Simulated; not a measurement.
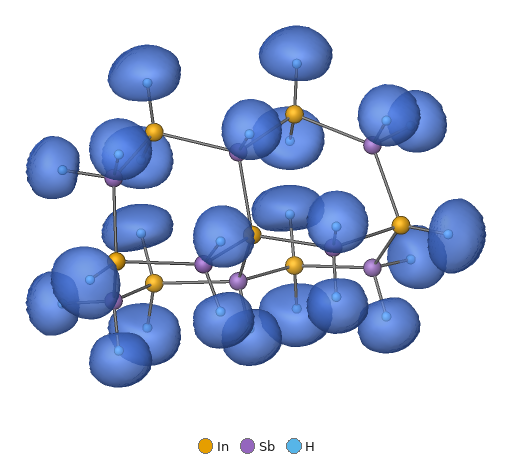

Figure 1: H24In7Sb8 (charge +1). Isosurface of the ELF at 0.85 (blue), seen at a tilt. Only the valence region is drawn (cores and ρ < 0.01 e/Å³ removed).

Geometry: PBE-D4/def2-SVP; core potentials replace the inner electrons of In and Sb.

Level of theory: RKS PBE0-D4/def2-SVP.

Input

```
crystal:
  periodic: [false, false, false]
  atoms:
    - {symbol: In, position_ang: [-3.499237, -3.497639, 1.637384]}
    - {symbol: In, position_ang: [-3.662070, 0.216795, -2.165855]}
    - {symbol: In, position_ang: [0.216427, -3.666390, -2.163764]}
    - {symbol: In, position_ang: [0.000549, -0.000096, 0.926424]}
    - {symbol: In, position_ang: [3.666461, -0.222085, -2.163855]}
    - {symbol: In, position_ang: [-0.219171, 3.667239, -2.162161]}
    - {symbol: In, position_ang: [3.502575, 3.498289, 1.636633]}
    - {symbol: Sb, position_ang: [-1.605633, -4.759166, -0.096505]}
    - {symbol: Sb, position_ang: [-4.757494, -1.604338, -0.098453]}
    - {symbol: Sb, position_ang: [-1.593245, -1.592953, 2.719485]}
    - {symbol: Sb, position_ang: [-1.658564, 1.659005, -0.626389]}
    - {symbol: Sb, position_ang: [1.658794, -1.660928, -0.627125]}
    - {symbol: Sb, position_ang: [1.595237, 1.593754, 2.717370]}
    - {symbol: Sb, position_ang: [4.758556, 1.603795, -0.099490]}
    - {symbol: Sb, position_ang: [1.609455, 4.757106, -0.099652]}
    - {symbol: H, position_ang: [-4.403077, -4.401900, 2.803695]}
    - {symbol: H, position_ang: [-4.978662, 1.306925, -2.424453]}
    - {symbol: H, position_ang: [-2.768584, -0.884492, -3.156892]}
    - {symbol: H, position_ang: [-0.883905, -2.773440, -3.157135]}
    - {symbol: H, position_ang: [1.306863, -4.982705, -2.421916]}
    - {symbol: H, position_ang: [2.773168, 0.881760, -3.152788]}
    - {symbol: H, position_ang: [4.983643, -1.309942, -2.429879]}
    - {symbol: H, position_ang: [-1.308247, 4.984389, -2.423562]}
    - {symbol: H, position_ang: [0.882281, 2.773010, -3.153746]}
    - {symbol: H, position_ang: [4.406416, 4.401134, 2.803994]}
    - {symbol: H, position_ang: [-2.566072, -5.995525, -0.805054]}
    - {symbol: H, position_ang: [-0.770999, -5.809383, 0.976208]}
    - {symbol: H, position_ang: [-5.995065, -2.564095, -0.807014]}
    - {symbol: H, position_ang: [-5.810118, -0.769421, 0.972171]}
    - {symbol: H, position_ang: [-2.323194, -0.518330, 3.842643]}
    - {symbol: H, position_ang: [-0.519855, -2.325247, 3.842147]}
    - {symbol: H, position_ang: [-2.497632, 2.497999, 0.618367]}
    - {symbol: H, position_ang: [2.499275, -2.498374, 0.618277]}
    - {symbol: H, position_ang: [2.326809, 0.519839, 3.840032]}
    - {symbol: H, position_ang: [0.521694, 2.327349, 3.838847]}
    - {symbol: H, position_ang: [5.806522, 0.767234, 0.974275]}
    - {symbol: H, position_ang: [5.998507, 2.560433, -0.806924]}
    - {symbol: H, position_ang: [0.774984, 5.807617, 0.972862]}
    - {symbol: H, position_ang: [2.568209, 5.993977, -0.809300]}
basis:
  gaussian: {orbitals: def2-SVP, fitting: {mean_field: def2-universal-jkfit}, initial_orbitals: start.molden}
total_charge: 1
hamiltonian: {xc: pbe0, dispersion: d4}
scf: {omitted_lower_state_checks: [starts]}
output: {forces: true, orbitals: {seedname: orbitals}}
```

Command:

```sh
dft run in.yaml --threads 2 --pin off --events-out ev --progress --plain --max-ram 32768MiB --backend cuda --devices 0, --max-vram 18GiB
```

What do the ELF domains correspond to?

The ELF exceeds this value in 24 regions around hydrogen nuclei.

Values along some short contacts:
In–Sb (2.81 Å): the ELF peaks at about 0.70 between the atoms. Sb–H (1.72 Å): the ELF climbs to about 1 towards the hydrogen.

Timing: the PBE0-D4/def2-SVP single point behind this (39 atoms in its input) took 9 s on one NVIDIA H100 GPU, with 2 threads of AMD EPYC 7R13. The host and GPU were shared, and the program was a development build.
